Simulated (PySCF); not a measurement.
**C₆H₁₁Ge: EPR calculation**

- system: C₆H₁₁Ge, multiplicity 2, SMILES C1[CH2][Ge]([CH]2CC2)[CH2]1
- method: UKS B3LYP, def2-TZVP-core on Ge, pcH-1 on C H, non-relativistic, mean-field spin-orbit, GIAO (PySCF 2.14.0)

It belongs to a series of runs on one base structure; here: H removed from Ge.

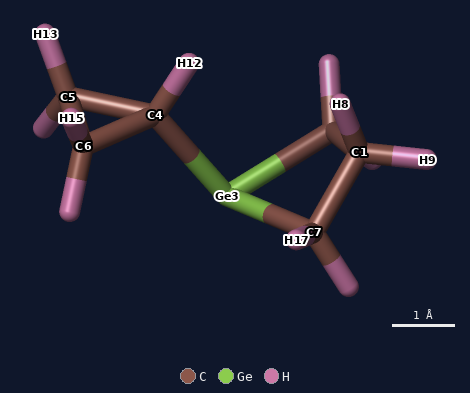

Figure 1. The input geometry (stick view, seen at a tilt; atoms are numbered from 1 in the order of the input). Sticks mark near contacts.

## The input
```
{"job": {"kind": "epr", "basis": "pcH-1"}, "charge": 0, "multiplicity": 2}
C      2.083476    -0.419815     0.395998
C      1.957773     0.763084    -0.563007
Ge     0.201785    -0.085004    -1.200077
C     -1.147837     0.492070     0.194314
C     -2.438854     1.156318    -0.182093
C     -2.447634    -0.245324     0.326881
C      1.295090    -1.551587    -0.259300
H      1.634511    -0.167006     1.356520
H      3.129246    -0.695970     0.566467
H      1.940880     1.740243    -0.088368
H      2.734976     0.749307    -1.322803
H     -0.696281     0.839652     1.118249
H     -2.821945     1.938785     0.457441
H     -2.646281     1.316568    -1.230956
H     -2.840286    -0.432930     1.316054
H     -2.658139    -1.037996    -0.377972
H      0.801429    -2.230000     0.430772
H      1.909331    -2.124077    -0.949777
```

The first line tells a small driver script what to run in PySCF; the rest is the geometry in Å.

Hardware: 1 CPU thread, shared host.

Launch command:
```bash
OMP_NUM_THREADS=1 python <driver script> task.json out
```

## The program's output
```
UKS, coarse grid
  cycle   1  E = -2312.10395362  |g| = 1.37e+00
  cycle   2  E = -2311.90785995  |g| = 1.09e+00
  cycle   3  E = -2312.17205224  |g| = 4.61e-01
  cycle   4  E = -2312.25061586  |g| = 9.16e-02
  cycle   5  E = -2312.25462282  |g| = 3.11e-02
  cycle   6  E = -2312.25508963  |g| = 8.77e-03
  cycle   7  E = -2312.25513077  |g| = 2.07e-03
  cycle   8  E = -2312.25513108  |g| = 7.46e-04
UKS, final grid
  cycle   1  E = -2312.25516867  |g| = 9.25e-04
  cycle   2  E = -2312.25516822  |g| = 1.37e-03
  cycle   3  E = -2312.25516913  |g| = 1.50e-04
  cycle   4  E = -2312.25516914  |g| = 5.57e-05
  cycle   5  E = -2312.25516914  |g| = 3.23e-05
  cycle   6  E = -2312.25516915  |g| = 7.09e-06
E = -2312.25516915 Eh   <S^2> = 0.7523 (exact 0.7500)
g shifts (ppm)      1          2          3
  rmc          -159       -159       -159
  gc             11         -4          5
  oz_so       -1260       4691      15555
  total       -1406       4530      15401
hyperfine (MHz)  atom isotope    a_iso     a_fc   dipolar eigenvalues
    0   13C      19.94      20.02     -4.30     -2.64      6.94
    1   13C      19.76      19.29    -12.87    -12.06     24.93
    2  73Ge    -160.11    -162.46    -57.63     28.25     29.38
    3   13C      36.35      36.19     -6.34     -5.67     12.01
    4   13C       4.05       4.07     -0.70     -0.35      1.05
    5   13C      -1.93      -1.92     -0.71     -0.20      0.90
    6   13C      26.51      26.04    -14.56    -13.80     28.36
    7    1H      -0.31      -0.25     -2.68     -0.72      3.40
    8    1H      89.02      89.07     -2.35     -1.38      3.74
    9    1H      -1.93      -2.00     -6.47     -1.06      7.53
   10    1H      -7.01      -7.08     -6.03     -1.99      8.02
   11    1H      34.92      34.93     -4.39      0.64      3.75
   12    1H      -0.56      -0.55     -1.31     -0.79      2.10
   13    1H       0.98       1.00     -2.42     -1.68      4.10
   14    1H       2.42       2.43     -1.21     -0.66      1.87
   15    1H       0.47       0.46     -2.09     -1.61      3.69
   16    1H      -1.87      -1.94     -7.20     -1.12      8.31
   17    1H      -8.65      -8.72     -6.77     -2.08      8.86
```

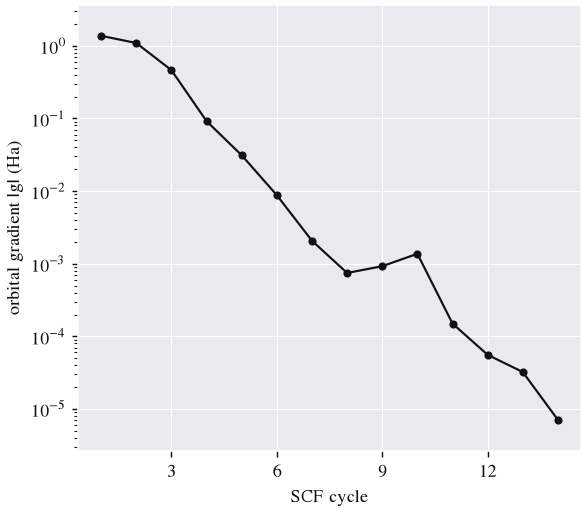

Figure 2. Convergence of the self-consistent field: orbital gradient |g| against the SCF cycle. All cycles printed in the log are drawn one after another.

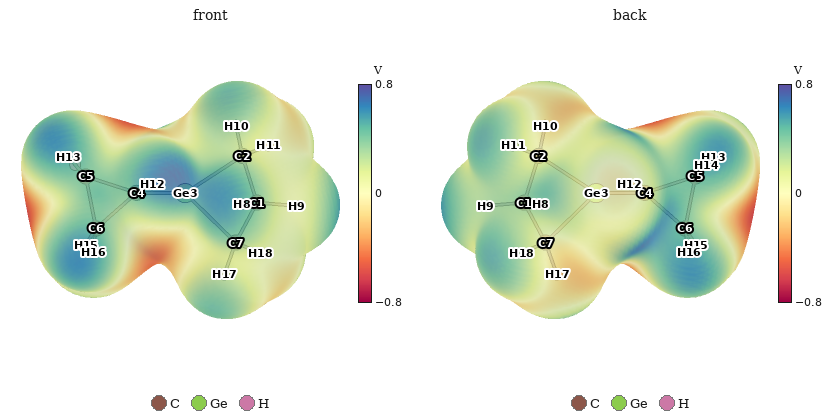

Figure 3. The molecular electrostatic potential painted on the density surface at 0.002 e/bohr³, seen face on and from behind; the colour scale runs from red (negative) to blue (positive).

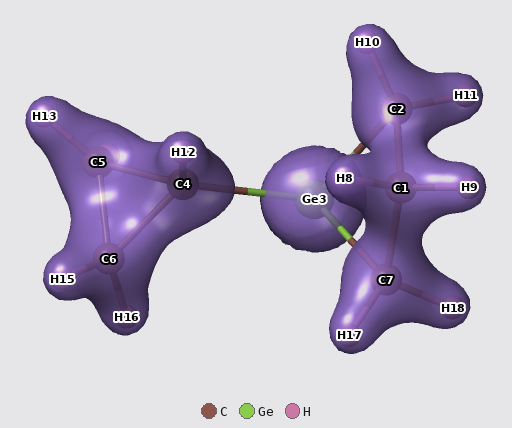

Figure 4. Isosurface of the electron density at 1 e/Å³ (purple), seen at a tilt. At this value the surface falls into three separate pieces. It is pinched off along the C–Ge (2.02 Å) contacts. On the grid the lowest density along these lines, outside the cores, is 1.6 e/Å³ (C–C, 1.49 Å), 0.77 e/Å³ (C–Ge, 2.02 Å) and 1.9 e/Å³ (C–H, 1.08 Å).

## Key numbers

```csv
quantity,value
outcome,converged
total energy,−2312.255169 hartree
⟨S²⟩,0.752
isotropic g,2.0085
wall time,3.9 min
peak memory,1.4 GiB
```

Hardware: one thread of Arm Neoverse V1. The machine was shared with other jobs.
